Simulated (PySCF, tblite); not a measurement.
**C2H10NO2 radical, a radical with neighbours as drawn: interaction energy**

Aim: the interaction energy of `[NH2]` with 2 × `CO`.

Programs: tblite 0.8.0 and PySCF 2.14.0. All values are calculated, for the isolated system unless a continuum is named. Atoms count from 0, parts from 1.

## (1) The system as given

15 atoms, charge 0, multiplicity 2; geometry: parts in contact. Parts: 1 = atoms 0–2, `[NH2]`, charge 0; 2 = atoms 3–8, `CO`, charge 0; 3 = atoms 9–14, `CO`, charge 0. In the given geometry H6 has moved to N0 of another part (1.03 Å), so values for the parts refer to these atom groups.

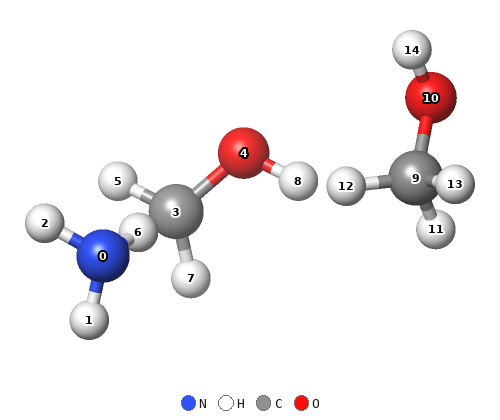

The starting geometry (nitrogen blue, hydrogen white, carbon grey, oxygen red), atoms numbered.

## (2) Docking the parts with GFN2-xTB

Job settings and geometry (Å):

```
{"job": {"kind": "dock", "xc": "GFN2-xTB", "basis": "xTB"}, "charge": 0, "multiplicity": 2, "parts": [{"atoms": "0-2", "charge": 0, "multiplicity": 2}, {"atoms": "3-8", "charge": 0, "multiplicity": 1}, {"atoms": "9-14", "charge": 0, "multiplicity": 1}]}
N     -0.034981     0.736220     0.111568
H     -0.742795     0.013992     0.030520
H      0.852180     0.264524     0.248178
C     -0.700578     1.645164     2.823201
O     -0.522343     2.994217     2.910746
H      0.066359     1.095541     3.346171
H     -0.226922     1.259054     0.980929
H     -1.704456     1.246008     2.831859
H     -1.268806     3.493081     2.555877
C     -1.812156     5.260637     0.821559
O     -1.112330     6.008413     1.786633
H     -2.763895     4.997461     1.282795
H     -1.268226     4.352728     0.538982
H     -2.015572     5.837385    -0.087019
H     -0.242784     6.237595     1.443582
```

Method: GFN2-xTB search for minima from random contacts, gas phase.

Command:

```bash
$ OMP_NUM_THREADS=1 python cluster_run.py task.json out
```

This one command runs all jobs of the session in turn.

Log:

```text
step      E/eV     max force
  0    -552.31000    0.129
  1    -552.31092    0.118
  2    -552.31527    0.136
  3    -552.31631    0.133
  4    -552.31941    0.188
  5    -552.32262    0.227
  6    -552.32737    0.207
  7    -552.33157    0.211
  8    -552.33544    0.188
  9    -552.33878    0.208
 10    -552.34326    0.253
 11    -552.34817    0.242
 12    -552.35147    0.159
 13    -552.35377    0.120
 14    -552.35656    0.171
 15    -552.36025    0.239
 16    -552.36424    0.251
 17    -552.36785    0.175
 18    -552.37187    0.186
 19    -552.37807    0.296
 20    -552.38968    0.402
 21    -552.40666    0.385
 22    -552.42141    0.327
 23    -552.41666    0.548
 24    -552.43529    0.395
 25    -552.44272    0.172
 26    -552.44697    0.150
 27    -552.45364    0.245
 28    -552.45677    0.192
 29    -552.46097    0.177
 30    -552.46680    0.190
 31    -552.47491    0.201
 32    -552.48066    0.176
 33    -552.48493    0.181
 34    -552.48931    0.179
 35    -552.49235    0.203
 36    -552.49513    0.221
 37    -552.49820    0.189
 38    -552.50199    0.135
 39    -552.50474    0.151
 40    -552.50809    0.152
 41    -552.51048    0.126
 42    -552.51217    0.094
 43    -552.51380    0.127
 44    -552.51619    0.166
 45    -552.51961    0.161
 46    -552.52337    0.146
 47    -552.52627    0.092
 48    -552.52737    0.062
 49    -552.52795    0.047
 50    -552.52840    0.041
 51    -552.52862    0.041
 52    -552.52879    0.039
 53    -552.52905    0.040
 54    -552.52951    0.047
 55    -552.53012    0.053
 56    -552.53067    0.054
 57    -552.53111    0.057
 58    -552.53159    0.063
 59    -552.53234    0.063
 60    -552.53339    0.067
 61    -552.53442    0.062
 62    -552.53518    0.069
 63    -552.53577    0.071
 64    -552.53634    0.063
 65    -552.53697    0.046
 66    -552.53752    0.047
 67    -552.53798    0.060
 68    -552.53851    0.064
 69    -552.53931    0.056
 70    -552.54050    0.065
 71    -552.54185    0.085
 72    -552.54306    0.092
 73    -552.54405    0.075
 74    -552.54469    0.056
 75    -552.54513    0.053
 76    -552.54559    0.052
 77    -552.54623    0.082
 78    -552.54709    0.091
 79    -552.54854    0.122
 80    -552.55073    0.168
 81    -552.55376    0.198
 82    -552.55817    0.218
 83    -552.56049    0.361
 84    -552.56533    0.225
 85    -552.56802    0.064
 86    -552.56932    0.094
 87    -552.57008    0.101
 88    -552.57072    0.080
 89    -552.57159    0.050
 90    -552.57197    0.050
 91    -552.57234    0.044
 92    -552.57258    0.038
 93    -552.57277    0.032
 94    -552.57293    0.032
 95    -552.57315    0.034
 96    -552.57360    0.061
 97    -552.57455    0.082
 98    -552.57627    0.119
 99    -552.57845    0.137
100    -552.58064    0.127
101    -552.58264    0.112
102    -552.58417    0.093
103    -552.58554    0.072
104    -552.58646    0.088
105    -552.58730    0.075
106    -552.58807    0.061
107    -552.58856    0.097
108    -552.58909    0.068
109    -552.58947    0.043
110    -552.58991    0.038
111    -552.59018    0.038
112    -552.59057    0.044
113    -552.59091    0.047
114    -552.59144    0.062
115    -552.59214    0.071
116    -552.59292    0.079
117    -552.59355    0.080
118    -552.59432    0.096
119    -552.59512    0.090
120    -552.59627    0.047
121    -552.59703    0.053
122    -552.59748    0.046
123    -552.59770    0.031
124    -552.59787    0.023
125    -552.59802    0.027
126    -552.59814    0.033
127    -552.59831    0.035
128    -552.59860    0.038
129    -552.59904    0.056
130    -552.59956    0.063
131    -552.60005    0.059
132    -552.60047    0.054
133    -552.60083    0.041
134    -552.60115    0.041
135    -552.60141    0.050
136    -552.60164    0.046
137    -552.60185    0.040
138    -552.60205    0.025
139    -552.60215    0.022
140    -552.60222    0.016
141    -552.60226    0.016
142    -552.60231    0.019
143    -552.60237    0.021
144    -552.60248    0.036
145    -552.60261    0.046
146    -552.60280    0.046
147    -552.60302    0.032
148    -552.60324    0.025
149    -552.60340    0.030
150    -552.60354    0.049
151    -552.60369    0.038
152    -552.60385    0.056
153    -552.60398    0.024
154    -552.60409    0.020
155    -552.60416    0.017
156    -552.60423    0.016
157    -552.60429    0.015

distinct minima (kcal/mol above the one taken): 0.00 5.68 6.94
by PBE0-D3(BJ)/def2-SVP single points: 0.00 11.32 15.39
binding energy -29.287 kcal/mol
```

Hardware: 1 thread of Arm Neoverse V2, shared host.

Along the way:

```csv
step,energy from step 0 (eV),largest force (eV/Å)
0,0.0000,0.1287
6,-0.0174,0.2071
12,-0.0415,0.1593
18,-0.0619,0.1855
24,-0.1253,0.3952
30,-0.1568,0.1899
36,-0.1851,0.2212
42,-0.2022,0.0944
48,-0.2174,0.0620
54,-0.2195,0.0466
60,-0.2234,0.0668
66,-0.2275,0.0463
72,-0.2331,0.0914
78,-0.2371,0.0911
84,-0.2553,0.2251
90,-0.2620,0.0498
96,-0.2636,0.0611
102,-0.2742,0.0928
108,-0.2791,0.0681
114,-0.2814,0.0622
120,-0.2863,0.0476
126,-0.2881,0.0330
132,-0.2905,0.0544
138,-0.2921,0.0249
144,-0.2925,0.0355
150,-0.2935,0.0494
156,-0.2942,0.0155
157,-0.2943,0.0144
```

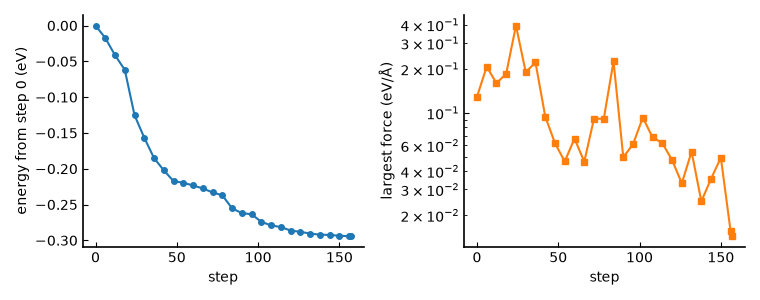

Energy and force, step by step.

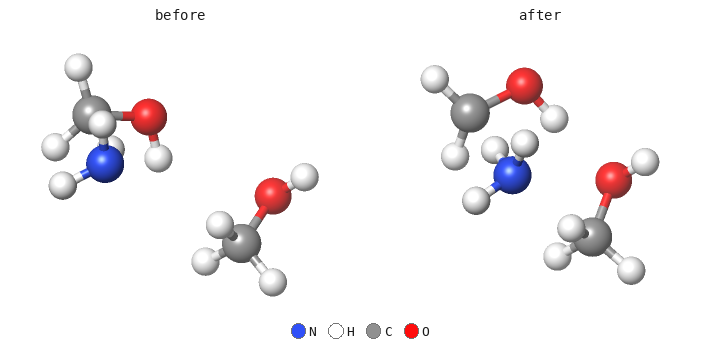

Before and after, at one scale.

Distances of close pairs at the start and the end, largest changes first:

```csv
bond,before (Å),after (Å),change (Å)
O4–H8,0.965,0.979,+0.014
C9–O10,1.407,1.420,+0.012
N0–H6,1.032,1.039,+0.006
C3–O4,1.364,1.360,-0.004
C9–H13,1.095,1.093,-0.002
C3–H5,1.079,1.077,-0.002
C9–H11,1.090,1.088,-0.001
C9–H12,1.095,1.094,-0.001
```

The start already departs from the parts as drawn, at C3–H6, N0–H6.

Contacts between the parts in the structure taken on (a selection, picked against the atoms' radii; other short pairs can be missing):

```csv
atoms,distance (Å),kind (by distance and angle),angle (°)
N0···H6,1.04,bonding distance,–
H8···O10,1.82,hydrogen bond,163
H12···N0,2.27,weak hydrogen bond,156
```

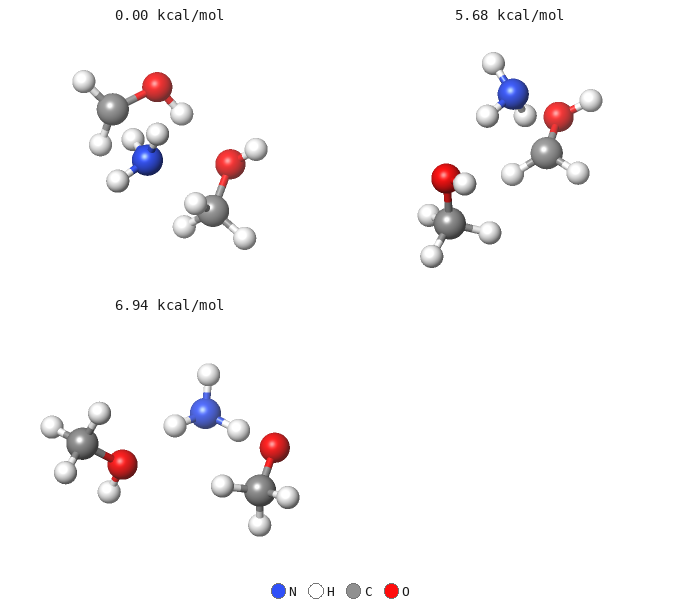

The minima found from 6 starts, with xTB energies counted from the lowest.

## (3) Relaxing the molecule at PBE0-D3(BJ)/def2-SVPD

Job settings and geometry (Å):

```
{"job": {"xc": "PBE0", "basis": "def2-SVPD", "d3": "d3bj", "grid": 2, "kind": "geom", "shake": 0.01}, "charge": 0, "multiplicity": 2, "parts": [{"atoms": "0-2", "charge": 0, "multiplicity": 2}, {"atoms": "3-8", "charge": 0, "multiplicity": 1}, {"atoms": "9-14", "charge": 0, "multiplicity": 1}]}
N     -0.256023     1.645441     0.157927
H     -0.843594     0.919639    -0.242142
H      0.675029     1.430498    -0.019489
C     -0.822461     1.861482     3.002635
O     -0.132997     2.949751     3.340584
H     -0.502931     0.958944     3.465610
H     -0.416772     1.649625     1.181856
H     -1.903332     1.979053     2.850101
H     -0.516083     3.755416     2.944265
C     -1.762979     4.577016     0.669096
O     -0.946997     5.038528     1.728907
H     -2.720484     4.341647     1.106994
H     -1.364441     3.693651     0.186431
H     -1.914370     5.361272    -0.088314
H     -0.079794     5.254685     1.355788
```

Log:

```text
step   0  E = -286.84129823  max force = 0.042738
step   1  E = -286.84811046  max force = 0.010989
step   2  E = -286.84862741  max force = 0.001352
step   3  E = -286.84888407  max force = 0.003587
step   4  E = -286.84908381  max force = 0.002261
step   5  E = -286.84917688  max force = 0.001127
step   6  E = -286.84924869  max force = 0.001149
step   7  E = -286.84933167  max force = 0.001701
step   8  E = -286.84944723  max force = 0.001899
step   9  E = -286.84953036  max force = 0.001462
step  10  E = -286.84960083  max force = 0.000440
step  11  E = -286.84973925  max force = 0.002005
step  12  E = -286.85019590  max force = 0.006463
step  13  E = -286.85020393  max force = 0.019604
step  14  E = -286.85090191  max force = 0.020523
step  15  E = -286.85288218  max force = 0.006417
step  16  E = -286.85618544  max force = 0.004686
step  17  E = -286.85167472  max force = 0.017562
step  18  E = -286.85780196  max force = 0.009010
step  19  E = -286.85872262  max force = 0.012830
step  20  E = -286.85963907  max force = 0.005410
step  21  E = -286.86017323  max force = 0.001931
step  22  E = -286.86045166  max force = 0.001332
step  23  E = -286.86060299  max force = 0.000933
step  24  E = -286.86073465  max force = 0.001099
step  25  E = -286.86091535  max force = 0.001874
step  26  E = -286.86105621  max force = 0.001123
step  27  E = -286.86118087  max force = 0.000853
step  28  E = -286.86134290  max force = 0.001357
step  29  E = -286.86144559  max force = 0.001185
step  30  E = -286.86150115  max force = 0.000506
step  31  E = -286.86152597  max force = 0.000417
step  32  E = -286.86154204  max force = 0.000529
step  33  E = -286.86155204  max force = 0.000321
optimisation converged
```

Run time: 14 min. Hardware: 1 thread of Arm Neoverse V2, shared host; peak memory 0.73 GiB.

The steps of the relaxation: (not every step is listed)

```csv
step,energy from step 0 (eV),largest force component (eV/Å)
0,0.0000,2.1977
1,-0.1854,0.5651
2,-0.1994,0.0695
3,-0.2064,0.1845
4,-0.2119,0.1163
5,-0.2144,0.0580
6,-0.2163,0.0591
7,-0.2186,0.0875
8,-0.2217,0.0977
10,-0.2259,0.0226
12,-0.2421,0.3323
14,-0.2613,1.0553
16,-0.4051,0.2410
18,-0.4491,0.4633
20,-0.4991,0.2782
22,-0.5212,0.0685
24,-0.5289,0.0565
26,-0.5376,0.0577
28,-0.5454,0.0698
29,-0.5482,0.0609
30,-0.5497,0.0260
31,-0.5504,0.0214
32,-0.5509,0.0272
33,-0.5511,0.0165
```

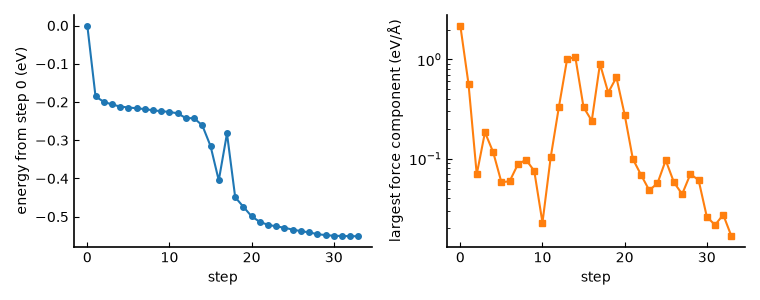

Energy and largest force along the relaxation.

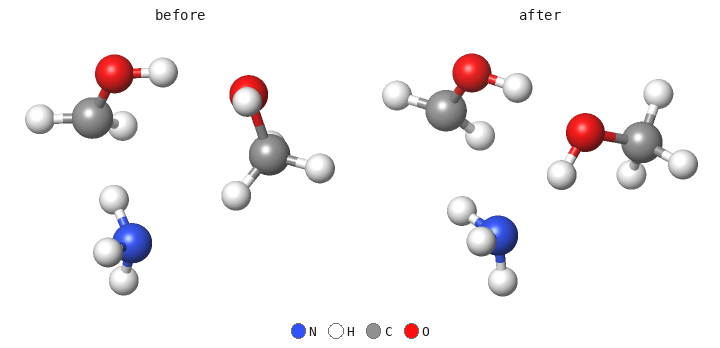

The geometry before (left) and after (right).

Close pairs (by a distance rule), those that changed most:

```csv
bond,before (Å),after (Å),change (Å)
N0–H2,0.972,1.016,+0.044
C3–H5,1.063,1.090,+0.027
O10–H14,0.968,0.992,+0.023
C9–H12,1.083,1.104,+0.021
C9–H11,1.079,1.098,+0.019
N0–H6,1.036,1.023,-0.013
O4–H8,0.976,0.989,+0.013
C9–O10,1.415,1.403,-0.012
```

The next job starts from the end point, and lists it.

```csv
at the end point,value
point group (found at 0.08 Å tolerance),C1
"rotational constants (GHz, main isotopes)","3.781, 2.457, 1.708"
dipole moment (D),3.63
⟨S²⟩,0.754
```

Contacts at the end point (a selection, picked against the atoms' radii; other short pairs can be missing):

```csv
atoms,distance (Å),kind (by distance and angle),angle (°)
N0···H6,1.02,bonding distance,–
H8···O10,1.69,hydrogen bond,165
H14···N0,1.77,hydrogen bond,162
```

Against the parts relaxed at this level the binding energy is -35.62 kcal/mol, without counterpoise. A hydrogen has moved between the parts, so this holds the energy of that transfer.

[end of part 1 of 3]
